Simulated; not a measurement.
```
CELL_PARAMETERS angstrom
5.74702 0.00000 0.00000
-2.87351 4.97707 0.00000
0.00000 0.00000 4.78047
ATOMIC_POSITIONS crystal
Ta 0.83767 0.67534 0.25000
Ta 0.16233 0.83767 0.75000
Ta 0.32466 0.16233 0.25000
Ta 0.16233 0.32466 0.75000
Ta 0.83767 0.16233 0.25000
Ta 0.67534 0.83767 0.75000
F 0.33333 0.66667 0.25000
F 0.66667 0.33333 0.75000
```

Space group P6₃/mmc; started from the Ni3Sn (D0_19)_194 prototype, which need not be the ambient phase.

Method: DFT PBE, scalar-relativistic, plane waves, PAW.

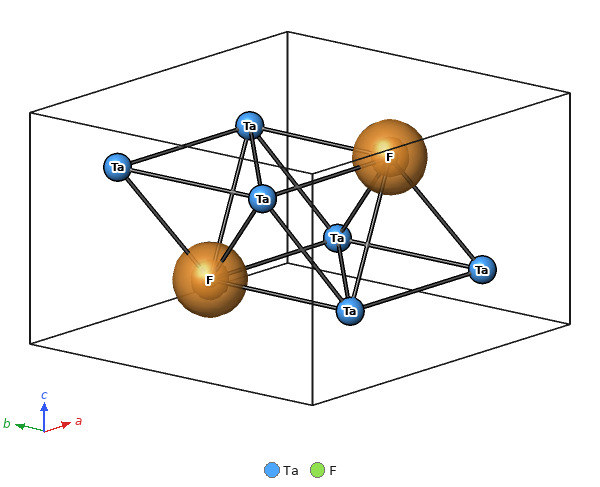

Ta3F. Isosurface of the ELF at 0.75 (orange), seen at an oblique angle. Only the valence region is drawn (cores and ρ < 0.01 e/Å³ removed). Sticks mark near contacts.

Core electrons are frozen (PAW), and the valence fields are smoothed inside the atomic spheres.

### What do the ELF domains correspond to?

The ELF exceeds this value in two regions wrapped around F (the valence shell of each), counted in one cell of 8 atoms. Any copies at cell faces, edges or corners count once.

Values along some short contacts:
Ta–Ta (2.80 Å): the ELF is about 0.40 at the midpoint. Ta–F (2.87 Å): the ELF is about 0.05 at the midpoint: no localised pair shows between them.

Run time: the PBE cell relaxation behind this (8 atoms in its input) needed 4.6 min of wall time on one thread of Arm Neoverse V1, with a peak memory of 0.74 GiB. Command: `dft run input.yaml --threads 1 --pin off --max-ram 2560MiB --backend cpu --events-out ev --progress --plain --runs-dir out`. The host was shared with other jobs. The program was a development build.
